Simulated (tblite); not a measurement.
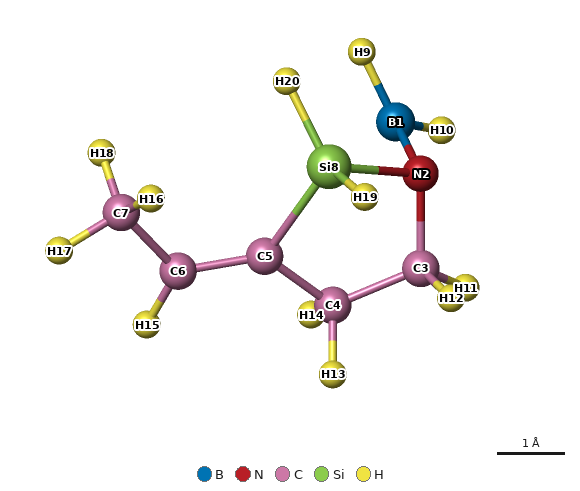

This is the input geometry for a relaxation of C$_{5}$H$_{12}$BNSi. The picture is a ball-and-stick view, seen at a tilt.

These are results of tblite, GFN2-xTB geometry optimisation, gas phase, not measurements.

```xyz
20

B    -2.0589    1.4639    0.4555
N    -1.7116    0.6878   -0.7980
C    -1.7955   -0.7410   -0.6174
C    -0.7722   -1.2714    0.2697
C     0.4905   -0.5061    0.1461
C     1.6546   -0.7037    0.7465
C     2.8126    0.2025    0.4598
Si    0.0801    0.8303   -1.0930
H    -1.5717    2.5297    0.5972
H    -3.1505    1.3154    0.9193
H    -2.8157   -1.0525   -0.2298
H    -1.6987   -1.1902   -1.6272
H    -0.5210   -2.3085   -0.0990
H    -1.0396   -1.4135    1.3390
H     1.7933   -1.5031    1.4576
H     2.9321    0.4131   -0.5950
H     3.7276   -0.3498    0.7795
H     2.7520    1.1027    1.0958
H     0.2976    0.3759   -2.4571
H     0.5900    2.1291   -0.7527
```

Question: Predict the outcome.

Answer: The largest moves after the best rigid fit, 1.67 Å, are those of H9 and H10. Largest moves by element: H 1.67 Å, B 1.25 Å, Si 0.81 Å, C 0.55 Å, N 0.40 Å. Near-neighbour distances that change, for instance: B1–N2 1.515 → 1.389 Å, C3–C4 1.454 → 1.529 Å, N2–Si8 1.821 → 1.752 Å, C3–H11 1.135 → 1.092 Å. Bond angles that change, for instance: B1–N2–Si8 108.6° → 127.1°, C3–N2–Si8 98.9° → 110.6°, B1–N2–C3 113.0° → 122.3°. Among other motions, torsion angles change about C6–C7 by about 40°, C4–C5 by about 35°, C5–Si8 by about 30°. Over 142 geometry steps the energy falls by 146.6 kJ/mol.

Step by step:

```csv
step,"E − E(0), kJ/mol"
0,0.00
1,-51.36
2,-70.24
3,-84.12
4,-90.77
5,-93.77
6,-96.22
7,-99.86
8,-102.05
9,-104.90
10,-106.98
17,-114.27
24,-119.76
31,-124.24
38,-128.58
45,-132.25
52,-134.01
59,-136.68
66,-139.23
73,-140.85
79,-142.09
86,-143.12
93,-144.72
100,-145.63
107,-146.05
114,-146.43
121,-146.51
128,-146.54
135,-146.56
142,-146.57
```

The structure at the end:

```xyz
20

B    -2.7292    1.5137   -0.5939
N    -1.6188    0.6999   -0.4087
C    -1.7301   -0.7439   -0.2411
C    -0.6154   -1.2256    0.6874
C     0.6274   -0.4517    0.3342
C     1.8569   -0.9193    0.5024
C     3.1062   -0.1728    0.1807
Si    0.0614    1.1962   -0.3762
H    -2.5524    2.6609   -0.7513
H    -3.8084    1.0521   -0.5825
H    -2.7165   -0.9982    0.1517
H    -1.6206   -1.2282   -1.2196
H    -0.4708   -2.3043    0.6065
H    -0.8884   -0.9946    1.7216
H     2.0104   -1.9162    0.9053
H     2.8761    0.8185   -0.1999
H     3.6879   -0.7156   -0.5644
H     3.7260   -0.0757    1.0720
H     0.5535    1.4653   -1.7341
H     0.2399    2.3502    0.5067
```

After the run, drawn alike:

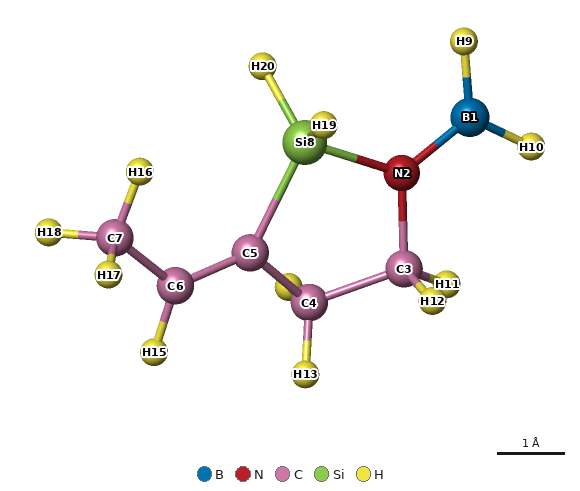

Timing: the GFN2-xTB geometry optimisation behind this (20 atoms in its input) took 1.9 s of wall time on one thread of Arm Neoverse N1, with a peak memory of 0.18 GiB. The host was shared with other jobs.
